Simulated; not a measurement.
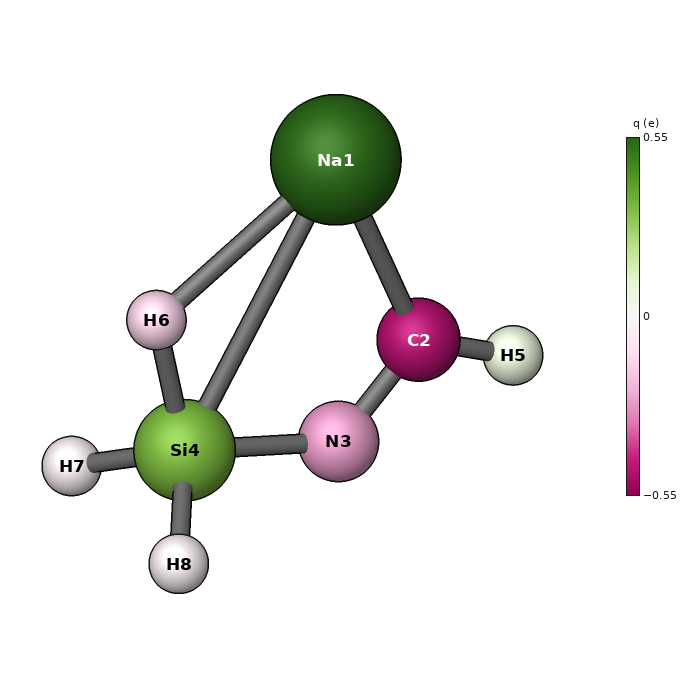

Atoms are coloured by their Mulliken charges. Computed geometry: PBE0-D4/def2-TZVP optimisation. No frequency run is at hand to confirm it as a minimum. Level of theory: RKS PBE0-D4/def2-TZVP.

Which atom carries the highest charge (most positive or least negative)?

Answer. Na1 (0.53 e).

And the lowest?

Answer. C2 (−0.47 e).

Give the Mulliken charges atom by atom.

```tsv
atom	value (e)
Na1	0.53
C2	−0.47
N3	−0.26
Si4	0.33
H5	0.08
H6	−0.14
H7	−0.04
H8	−0.04
```

Mulliken values depend strongly on the basis set and can even reverse the polarity of a bond.

Timing: the PBE0-D4/def2-TZVP relaxation behind this (8 atoms in its input) took 22 s (wall time) on 2 threads of Intel Xeon 6975P-C. The host was shared, so the time is rough. The program was a development build.
